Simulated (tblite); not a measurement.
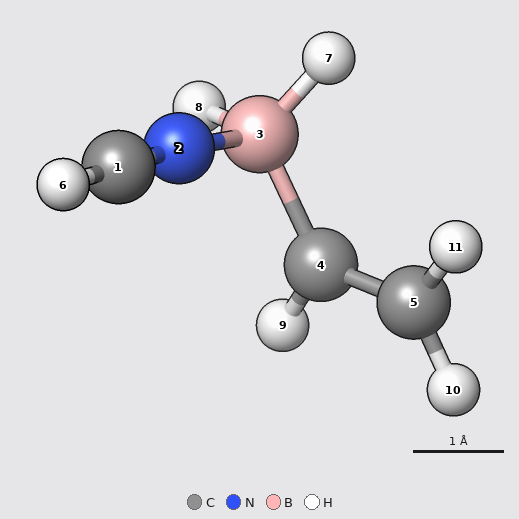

*The structure (ball-and-stick view, seen at a tilt; atoms are numbered from 1 in the order of the input).*

**C$_{3}$H$_{6}$BN: frequency calculation**

System: C$_{3}$H$_{6}$BN, SMILES C#[N+][BH2-]C=C.
Method: GFN2-xTB harmonic vibrations, gas phase (tblite 0.8.0).

It belongs to a series of runs on one base structure; here: constitutional isomer.

### Log
```
mode    cm-1     km/mol
  1     -50.8      1.91
  2     127.1      9.98
  3     241.4      2.94
  4     326.4      1.02
  5     391.9      0.08
  6     543.1     23.95
  7     584.5     24.54
  8     607.7     32.23
  9     774.3      7.33
 10     824.1      1.61
 11     854.3     47.54
 12     906.7      6.59
 13     923.2      5.16
 14    1015.4     24.42
 15    1037.7      7.63
 16    1048.9      2.57
 17    1156.1      8.29
 18    1278.1     16.78
 19    1422.9      4.20
 20    1683.2      3.83
 21    2226.7    330.35
 22    2439.8    127.03
 23    2448.8    153.10
 24    3013.2     71.47
 25    3047.3     90.69
 26    3082.1     73.66
 27    3353.1    150.87
```

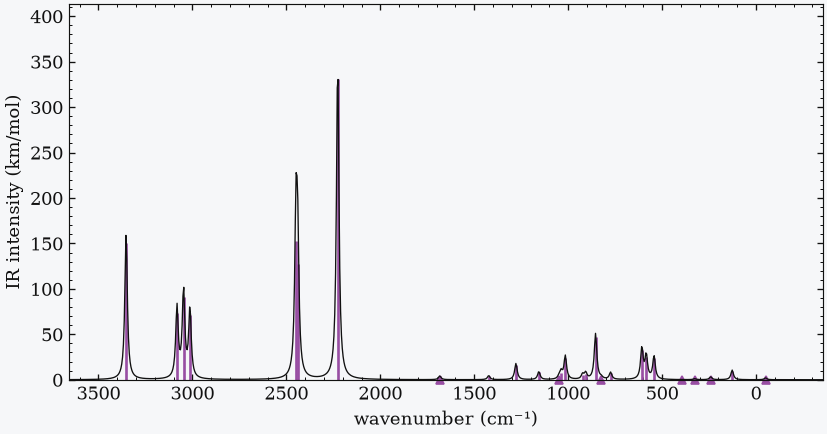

*Harmonic infrared spectrum, unscaled: sticks (degenerate modes added up, dark ones marked on the axis) with a Lorentzian envelope of 16 cm⁻¹ full width, scaled to the tallest stick; imaginary modes are drawn at negative wavenumbers.*

27 modes from 51i to 3353 cm⁻¹, 1 imaginary beyond 8i (51i cm⁻¹): not a clean minimum; so soft a mode can be a shallow saddle, an incomplete relaxation or noise of the force constants. The strongest line is at 2227 cm⁻¹ (330 km/mol).

The run was set up as follows.

### Input
```
{"job": {"kind": "ir", "xc": "GFN2-xTB", "basis": "xTB"}, "charge": 0, "multiplicity": 1}
C      2.012266     1.151119     0.394415
N      1.363947     0.202546     0.371466
B      0.463716    -0.931234     0.284462
C     -0.741104    -0.392901    -0.656762
C     -1.768140     0.320883    -0.231853
H      2.602457     2.021512     0.413981
H      0.118499    -1.165589     1.399233
H      1.085855    -1.818379    -0.209385
H     -0.693512    -0.640144    -1.712015
H     -2.565632     0.650674    -0.884056
H     -1.872929     0.604184     0.804550
```

The first line tells a small driver script what to run in tblite; the rest is the geometry in Å.

Run as:
```bash
OMP_NUM_THREADS=1 python <driver script> task.json out
```

### Results in brief

| quantity | value |
| --- | --- |
| outcome | converged |
| total energy | −368.5048 eV |
| zero-point energy | 50.5470 kcal/mol |
| hardware | 1 CPU thread, shared host |
| peak memory | 0.18 GiB |

Time and hardware: the GFN2-xTB harmonic vibrations run behind this (11 atoms in its input) needed 0.29 s of wall time on one thread of Arm Neoverse N1. The machine was shared, so the time is rough.
